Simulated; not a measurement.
Geometry relaxation, with input and output: CH4ClFOSi

CH4ClFOSi, SMILES C[Si](O)(F)Cl, computed with HF/6-31G*, RHF.

The geometry comes from this level: PBE0-D4/def2-TZVP. Figures and captions count atoms from 1; the log counts them from 0 in places.

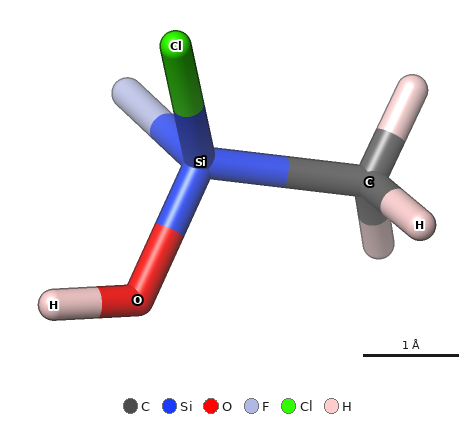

The input geometry (stick view, seen at a tilt). Bond lengths as drawn: Cl–Si 2.05 Å, C–H 1.09 Å, C–Si 1.83 Å, F–Si 1.59 Å, H–O 0.96 Å and O–Si 1.62 Å.

## The input
```yaml
crystal:
  periodic: [false, false, false]
  atoms:
    - {symbol: C, position_ang: [-1.142400, -0.178600, 0.512200]}
    - {symbol: Si, position_ang: [0.561300, 0.218400, -0.038000]}
    - {symbol: O, position_ang: [1.048100, -0.886600, -1.122500]}
    - {symbol: F, position_ang: [1.553300, 0.230300, 1.206200]}
    - {symbol: Cl, position_ang: [0.689400, 2.097500, -0.845100]}
    - {symbol: H, position_ang: [-1.833600, -0.141900, -0.331500]}
    - {symbol: H, position_ang: [-1.476300, 0.534700, 1.267700]}
    - {symbol: H, position_ang: [-1.171800, -1.182300, 0.942400]}
    - {symbol: H, position_ang: [1.860700, -0.738000, -1.608600]}
basis:
  gaussian:
    orbitals: "6-31G*"
hamiltonian:
  xc: hf
relax:
  f_tol: 0.002
output: {orbitals: {seedname: orbitals}}
```

Hardware: 1 thread of Arm Neoverse V2, 24 GiB of memory available, shared host.

Run as:
```bash
dft run run.yaml --threads 1 --pin off --max-ram 3480MiB --events-out events.jsonl --progress --plain --runs-dir runs
```

## The program's output
```
The last accepted step is kept in runs//last_step.txt (removed where the run ends without a failure and the disk answers)
Functional definition: HF
  name "HF"
  exchange = exact_x
  correlation = 0
933 factors; integrals over basis functions are off by at most 3.8e-4 eV
mean field evaluation 1: about -26203.6366 eV, gradient 4.1e1 eV
mean field evaluation 2: about -26203.6954 eV, gradient 4.1e1 eV
mean field evaluation 4: about -26206.8448 eV, gradient 2.9e0 eV
mean field evaluation 8: about -26206.8751 eV, gradient 9.6e-5 eV
mean field -26206.87514540 eV, -963.0848979354 hartree, gradient 1.5e-5 eV, S^2 0.000000; 0 other end points of the search recorded, 0 dependent functions left out
the calculation of the forces begins
reference -26206.87514540 eV, -963.0848979354 hartree; 29, 29 occupied and 62, 62 virtual orbitals, 933 factors
relax step   1: F+E_penalty+E_count = -26206.87514540 eV  Δ(F+E_penalty+E_count) = +0.000e0 eV  max|allowed force component| = 6.005e-1 eV/Å  Δτ_max = 0.0000 Å  (33 SCF iters, accepted)
these checks for a lower state are left out or cut short: starts, cluster_reference, orbital_swaps, neighbouring_geometries, increment
933 factors; integrals over basis functions are off by at most 3.7e-4 eV
mean field evaluation 16: about -26206.8864 eV, gradient 1.2e-3 eV
mean field -26206.88639119 eV, -963.0853112107 hartree, gradient 1.3e-5 eV, S^2 0.000000; 0 other end points of the search recorded, 0 dependent functions left out
the calculation of the forces begins
reference -26206.88639119 eV, -963.0853112107 hartree; 29, 29 occupied and 62, 62 virtual orbitals, 933 factors
relax step   2: F+E_penalty+E_count = -26206.88639119 eV  Δ(F+E_penalty+E_count) = -1.125e-2 eV  max|allowed force component| = 1.816e-1 eV/Å  Δτ_max = 0.0168 Å  (34 SCF iters, accepted)
these checks for a lower state are left out or cut short: starts, cluster_reference, orbital_swaps, neighbouring_geometries, increment
933 factors; integrals over basis functions are off by at most 3.7e-4 eV
mean field -26206.88748645 eV, -963.0853514606 hartree, gradient 2.7e-5 eV, S^2 0.000000; 0 other end points of the search recorded, 0 dependent functions left out
the calculation of the forces begins
reference -26206.88748645 eV, -963.0853514606 hartree; 29, 29 occupied and 62, 62 virtual orbitals, 933 factors
relax step   3: F+E_penalty+E_count = -26206.88748645 eV  Δ(F+E_penalty+E_count) = -1.095e-3 eV  max|allowed force component| = 7.347e-2 eV/Å  Δτ_max = 0.0074 Å  (25 SCF iters, accepted)
these checks for a lower state are left out or cut short: starts, cluster_reference, orbital_swaps, neighbouring_geometries, increment
933 factors; integrals over basis functions are off by at most 3.7e-4 eV
mean field -26206.88784942 eV, -963.0853647995 hartree, gradient 2.4e-5 eV, S^2 0.000000; 0 other end points of the search recorded, 0 dependent functions left out
the calculation of the forces begins
reference -26206.88784942 eV, -963.0853647995 hartree; 29, 29 occupied and 62, 62 virtual orbitals, 933 factors
relax step   4: F+E_penalty+E_count = -26206.88784942 eV  Δ(F+E_penalty+E_count) = -3.630e-4 eV  max|allowed force component| = 4.311e-2 eV/Å  Δτ_max = 0.0071 Å  (25 SCF iters, accepted)
these checks for a lower state are left out or cut short: starts, cluster_reference, orbital_swaps, neighbouring_geometries, increment
933 factors; integrals over basis functions are off by at most 3.7e-4 eV
mean field evaluation 32: about -26206.8870 eV, gradient 6.0e-1 eV
mean field -26206.88813406 eV, -963.0853752600 hartree, gradient 1.3e-5 eV, S^2 0.000000; 0 other end points of the search recorded, 0 dependent functions left out
the calculation of the forces begins
reference -26206.88813406 eV, -963.0853752600 hartree; 29, 29 occupied and 62, 62 virtual orbitals, 933 factors
relax step   5: F+E_penalty+E_count = -26206.88813406 eV  Δ(F+E_penalty+E_count) = -2.846e-4 eV  max|allowed force component| = 6.115e-2 eV/Å  Δτ_max = 0.0121 Å  (26 SCF iters, accepted)
these checks for a lower state are left out or cut short: starts, cluster_reference, orbital_swaps, neighbouring_geometries, increment
933 factors; integrals over basis functions are off by at most 3.7e-4 eV
mean field -26206.88827451 eV, -963.0853804213 hartree, gradient 1.3e-5 eV, S^2 0.000000; 0 other end points of the search recorded, 0 dependent functions left out
the calculation of the forces begins
reference -26206.88827451 eV, -963.0853804213 hartree; 29, 29 occupied and 62, 62 virtual orbitals, 933 factors
relax step   6: F+E_penalty+E_count = -26206.88827451 eV  Δ(F+E_penalty+E_count) = -1.404e-4 eV  max|allowed force component| = 2.160e-2 eV/Å  Δτ_max = 0.0113 Å  (26 SCF iters, accepted)
these checks for a lower state are left out or cut short: starts, cluster_reference, orbital_swaps, neighbouring_geometries, increment
933 factors; integrals over basis functions are off by at most 3.7e-4 eV
mean field -26206.88830240 eV, -963.0853814462 hartree, gradient 1.5e-5 eV, S^2 0.000000; 0 other end points of the search recorded, 0 dependent functions left out
the calculation of the forces begins
reference -26206.88830240 eV, -963.0853814462 hartree; 29, 29 occupied and 62, 62 virtual orbitals, 933 factors
relax step   7: F+E_penalty+E_count = -26206.88830240 eV  Δ(F+E_penalty+E_count) = -2.789e-5 eV  max|allowed force component| = 1.108e-2 eV/Å  Δτ_max = 0.0044 Å  (25 SCF iters, accepted)
these checks for a lower state are left out or cut short: starts, cluster_reference, orbital_swaps, neighbouring_geometries, increment
933 factors; integrals over basis functions are off by at most 3.7e-4 eV
mean field -26206.88832949 eV, -963.0853824419 hartree, gradient 1.3e-5 eV, S^2 0.000000; 0 other end points of the search recorded, 0 dependent functions left out
the calculation of the forces begins
reference -26206.88832949 eV, -963.0853824419 hartree; 29, 29 occupied and 62, 62 virtual orbitals, 933 factors
relax step   8: F+E_penalty+E_count = -26206.88832949 eV  Δ(F+E_penalty+E_count) = -2.709e-5 eV  max|allowed force component| = 6.343e-3 eV/Å  Δτ_max = 0.0033 Å  (25 SCF iters, accepted)
these checks for a lower state are left out or cut short: starts, cluster_reference, orbital_swaps, neighbouring_geometries, increment
933 factors; integrals over basis functions are off by at most 3.7e-4 eV
mean field -26206.88833210 eV, -963.0853825377 hartree, gradient 2.4e-5 eV, S^2 0.000000; 0 other end points of the search recorded, 0 dependent functions left out
the calculation of the forces begins
reference -26206.88833210 eV, -963.0853825377 hartree; 29, 29 occupied and 62, 62 virtual orbitals, 933 factors
relax step   9: F+E_penalty+E_count = -26206.88833210 eV  Δ(F+E_penalty+E_count) = -2.608e-6 eV  max|allowed force component| = 1.511e-3 eV/Å  Δτ_max = 0.0010 Å  (24 SCF iters, accepted)
933 factors; integrals over basis functions are off by at most 3.7e-4 eV
mean field evaluation 64: about -26203.7228 eV, gradient 4.1e1 eV
```

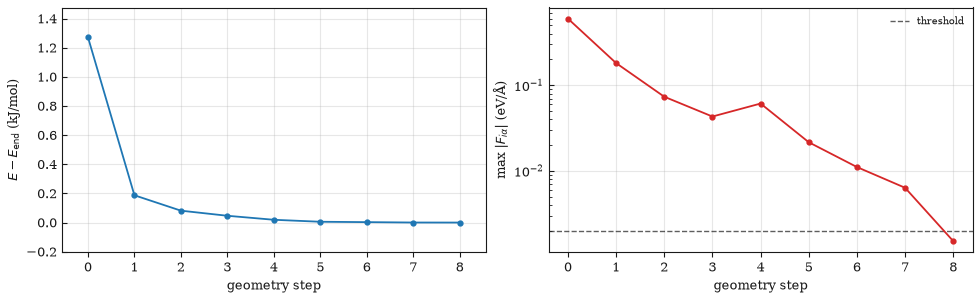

Progress of the relaxation, step by step (the first geometry is step 0 here and step 1 in the log).

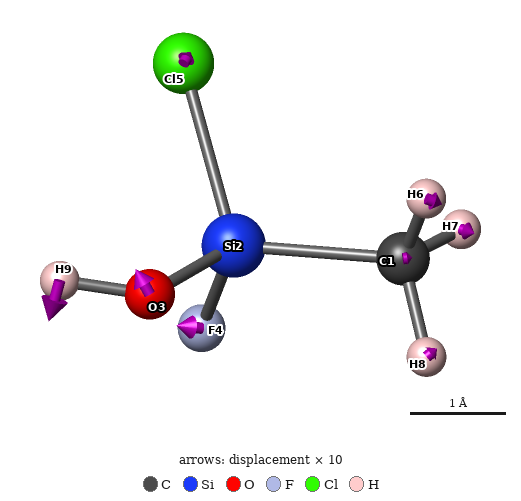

The starting structure with the displacements as pink arrows, magnified 10 times (ball-and-stick view, seen at a tilt). The two geometries are laid on each other by the best rigid fit. The atom that moves furthest after the best rigid fit is H9 (0.046 Å). Largest moves by element: H 0.046 Å, O 0.031 Å, F 0.030 Å, Cl 0.017 Å, C 0.010 Å, Si 0.007 Å. Among the contacts that change: C1–Si2 1.834 → 1.849 Å, O3–H9 0.958 → 0.947 Å, Si2–Cl5 2.049 → 2.058 Å, C1–H8 1.092 → 1.086 Å. Over 8 geometry steps the energy falls by 1.27 kJ/mol. Largest force component: 0.6 eV/Å at the start, 0.0015 eV/Å at the end. (Atoms are counted from 1 in the order of the input.)

```
mean field -26206.88833210 eV, -963.0853825377 hartree, gradient 2.4e-5 eV, S^2 0.000000; 1 other end points of the search recorded, 0 dependent functions left out
the calculation of the forces begins
reference -26206.88833210 eV, -963.0853825377 hartree; 29, 29 occupied and 62, 62 virtual orbitals, 933 factors
Total energy: -26206.88833210 eV, -963.0853825377 hartree
Atom 0 at    -1.151277    -0.177208     0.516626 Å, force     0.000157    -0.000988    -0.000518 eV/Å
Atom 1 at     0.565366     0.219188    -0.043286 Å, force    -0.000408     0.001511    -0.000649 eV/Å
Atom 2 at     1.053595    -0.865572    -1.144000 Å, force     0.000132    -0.000217     0.000047 eV/Å
Atom 3 at     1.571386     0.225749     1.183045 Å, force     0.000178     0.000010     0.000086 eV/Å
Atom 4 at     0.682966     2.112571    -0.840424 Å, force    -0.000214    -0.001129     0.000773 eV/Å
Atom 5 at    -1.844890    -0.144229    -0.316821 Å, force     0.000191     0.000051     0.000178 eV/Å
Atom 6 at    -1.490540     0.525991     1.269820 Å, force     0.000431     0.000360    -0.000079 eV/Å
Atom 7 at    -1.184229    -1.175215     0.942995 Å, force    -0.000182     0.000373    -0.000021 eV/Å
Atom 8 at     1.886323    -0.767775    -1.585155 Å, force    -0.000284     0.000029     0.000183 eV/Å
Dipole moment:    -0.089316    -0.252683    -0.080283 e Å
```

## Trajectory as extended XYZ (Å, eV, eV/Å), 9 frames, from step=1 to step=9
```
9
Properties=species:S:1:pos:R:3:forces:R:3 step=1 energy=-26206.87515
C    -1.1424   -0.1786    0.5122   -0.4126  -0.0170   0.1394
Si    0.5613    0.2184   -0.0380    0.3134  -0.2069   0.1659
O     1.0481   -0.8866   -1.1225    0.6005   0.2369  -0.3239
F     1.5533    0.2303    1.2062   -0.0743   0.0176  -0.1727
Cl    0.6894    2.0975   -0.8451    0.0243   0.1252  -0.0749
H    -1.8336   -0.1419   -0.3315    0.1012  -0.0344   0.2281
H    -1.4763    0.5347    1.2677   -0.0072  -0.1969  -0.1524
H    -1.1718   -1.1823    0.9424   -0.0378   0.2358  -0.0972
H     1.8607   -0.7380   -1.6086   -0.5074  -0.1602   0.2877
9
Properties=species:S:1:pos:R:3:forces:R:3 step=2 energy=-26206.88639
C    -1.1490   -0.1773    0.5163   -0.1737  -0.0235   0.0593
Si    0.5652    0.2122   -0.0375    0.1816  -0.0190   0.0350
O     1.0606   -0.8806   -1.1307    0.1042   0.1075  -0.0094
F     1.5633    0.2294    1.1991   -0.0755  -0.0115  -0.1010
Cl    0.6991    2.0959   -0.8533   -0.0104   0.0150  -0.0036
H    -1.8433   -0.1444   -0.3184    0.0385  -0.0039   0.0315
H    -1.4910    0.5268    1.2696    0.0275  -0.0331  -0.0375
H    -1.1852   -1.1757    0.9444    0.0012   0.0346  -0.0167
H     1.8690   -0.7328   -1.6066   -0.0934  -0.0662   0.0423
9
Properties=species:S:1:pos:R:3:forces:R:3 step=3 energy=-26206.88749
C    -1.1509   -0.1773    0.5170   -0.0276  -0.0128   0.0087
Si    0.5674    0.2136   -0.0388    0.0327  -0.0203   0.0150
O     1.0619   -0.8783   -1.1322   -0.0056   0.0735   0.0387
F     1.5646    0.2277    1.1960   -0.0248   0.0023  -0.0442
Cl    0.6955    2.0998   -0.8528   -0.0032  -0.0112   0.0087
H    -1.8438   -0.1437   -0.3168    0.0011   0.0031  -0.0091
H    -1.4909    0.5253    1.2702    0.0058   0.0092   0.0024
H    -1.1872   -1.1751    0.9435    0.0049  -0.0044   0.0010
H     1.8720   -0.7386   -1.6033    0.0167  -0.0394  -0.0212
9
Properties=species:S:1:pos:R:3:forces:R:3 step=4 energy=-26206.88785
C    -1.1522   -0.1775    0.5174    0.0321  -0.0037  -0.0113
Si    0.5676    0.2144   -0.0394   -0.0335  -0.0195  -0.0092
O     1.0620   -0.8757   -1.1337   -0.0147   0.0431   0.0251
F     1.5658    0.2281    1.1926    0.0107   0.0007   0.0084
Cl    0.6928    2.1014   -0.8504   -0.0032   0.0018   0.0017
H    -1.8444   -0.1427   -0.3166   -0.0075   0.0023  -0.0104
H    -1.4903    0.5254    1.2708   -0.0032   0.0114   0.0087
H    -1.1879   -1.1755    0.9430   -0.0005  -0.0093   0.0048
H     1.8754   -0.7443   -1.6009    0.0199  -0.0268  -0.0177
9
Properties=species:S:1:pos:R:3:forces:R:3 step=5 energy=-26206.88813
C    -1.1519   -0.1776    0.5171    0.0430   0.0056  -0.0129
Si    0.5675    0.2165   -0.0404   -0.0612  -0.0110  -0.0161
O     1.0599   -0.8720   -1.1358    0.0005   0.0153  -0.0038
F     1.5675    0.2279    1.1895    0.0264   0.0059   0.0270
Cl    0.6871    2.1060   -0.8471    0.0020  -0.0037   0.0035
H    -1.8443   -0.1413   -0.3168   -0.0078   0.0009  -0.0064
H    -1.4891    0.5250    1.2713   -0.0070   0.0066   0.0071
H    -1.1874   -1.1761    0.9415   -0.0007  -0.0070   0.0038
H     1.8795   -0.7549   -1.5964    0.0048  -0.0125  -0.0022
9
Properties=species:S:1:pos:R:3:forces:R:3 step=6 energy=-26206.88828
C    -1.1517   -0.1777    0.5169    0.0216   0.0046  -0.0079
Si    0.5661    0.2182   -0.0418   -0.0184   0.0055  -0.0062
O     1.0573   -0.8682   -1.1391    0.0020  -0.0093  -0.0154
F     1.5693    0.2293    1.1860    0.0140  -0.0030   0.0199
Cl    0.6845    2.1097   -0.8431   -0.0030   0.0023  -0.0031
H    -1.8446   -0.1410   -0.3168   -0.0049  -0.0017  -0.0004
H    -1.4893    0.5244    1.2717   -0.0031   0.0007   0.0018
H    -1.1863   -1.1767    0.9407   -0.0016  -0.0015   0.0009
H     1.8833   -0.7644   -1.5917   -0.0065   0.0024   0.0105
9
Properties=species:S:1:pos:R:3:forces:R:3 step=7 energy=-26206.88830
C    -1.1509   -0.1771    0.5164   -0.0012  -0.0014   0.0037
Si    0.5662    0.2191   -0.0420   -0.0070   0.0020  -0.0031
O     1.0555   -0.8666   -1.1409    0.0069  -0.0100  -0.0111
F     1.5704    0.2275    1.1858    0.0013   0.0033  -0.0016
Cl    0.6820    2.1110   -0.8426    0.0044   0.0028   0.0024
H    -1.8447   -0.1413   -0.3169    0.0031   0.0003   0.0005
H    -1.4893    0.5246    1.2714   -0.0002  -0.0014  -0.0009
H    -1.1849   -1.1762    0.9403   -0.0009   0.0005   0.0010
H     1.8845   -0.7675   -1.5888   -0.0063   0.0040   0.0091
9
Properties=species:S:1:pos:R:3:forces:R:3 step=8 energy=-26206.88833
C    -1.1513   -0.1772    0.5166    0.0005   0.0022   0.0010
Si    0.5655    0.2195   -0.0430    0.0017  -0.0063   0.0008
O     1.0538   -0.8657   -1.1433   -0.0016   0.0002  -0.0023
F     1.5715    0.2258    1.1833   -0.0013   0.0024   0.0004
Cl    0.6833    2.1125   -0.8406   -0.0001   0.0017   0.0001
H    -1.8446   -0.1443   -0.3170   -0.0006   0.0000  -0.0009
H    -1.4910    0.5259    1.2698    0.0015  -0.0004  -0.0010
H    -1.1841   -1.1752    0.9429    0.0003  -0.0005   0.0003
H     1.8857   -0.7676   -1.5859   -0.0004   0.0009   0.0016
9
Properties=species:S:1:pos:R:3:forces:R:3 step=9 energy=-26206.88833
C    -1.1513   -0.1772    0.5166    0.0002  -0.0010  -0.0005
Si    0.5654    0.2192   -0.0433   -0.0004   0.0015  -0.0006
O     1.0536   -0.8656   -1.1440    0.0001  -0.0002   0.0000
F     1.5714    0.2257    1.1830    0.0002   0.0000   0.0001
Cl    0.6830    2.1126   -0.8404   -0.0002  -0.0011   0.0008
H    -1.8449   -0.1442   -0.3168    0.0002   0.0001   0.0002
H    -1.4905    0.5260    1.2698    0.0004   0.0004  -0.0001
H    -1.1842   -1.1752    0.9430   -0.0002   0.0004   0.0000
H     1.8863   -0.7678   -1.5852   -0.0003   0.0000   0.0002
```

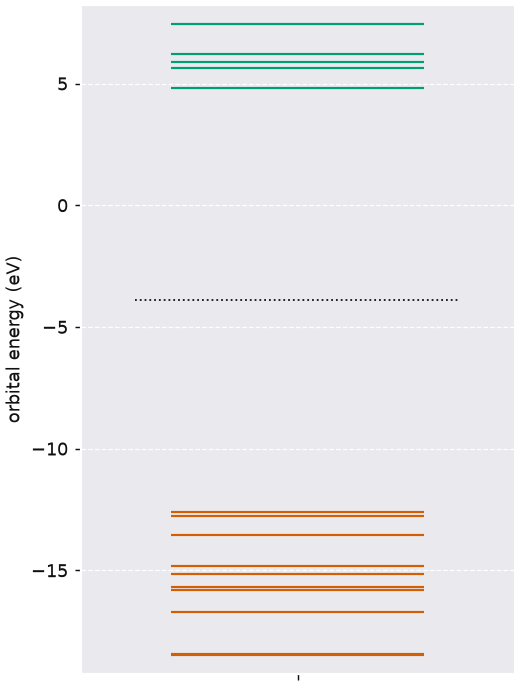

Orbital energies near the frontier; the dotted line parts filled from empty levels, and levels within 0.02 eV of each other stand side by side. Highest filled −12.62 eV, lowest empty 4.81 eV, 17.43 eV apart.

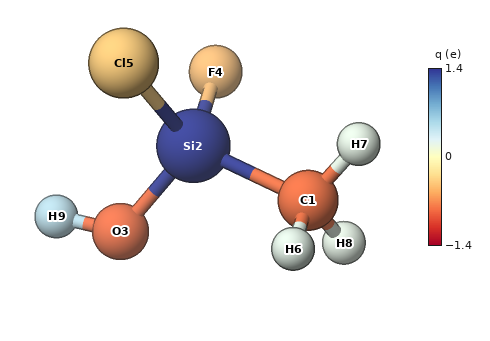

Mulliken charges, as the colour of each atom (ball-and-stick view, seen at a tilt; atoms are numbered from 1 in the order of the input; Mulliken charges depend strongly on the basis). By element: C −0.80, Si +1.37, O −0.83, F −0.48, Cl −0.37 and H +0.21 to +0.48 e.

## Summary

| quantity | value |
| --- | --- |
| outcome | converged |
| total energy | −963.085383 hartree |
| basis functions | 91 |
| largest force | 0.002 eV/Å |
| SCF solution under orbital rotations | stable |
| HOMO | −12.62 eV |
| LUMO | 4.81 eV |
| dipole moment | 1.34 D |
| wall time | 22 s |
| peak memory | 0.17 GiB |
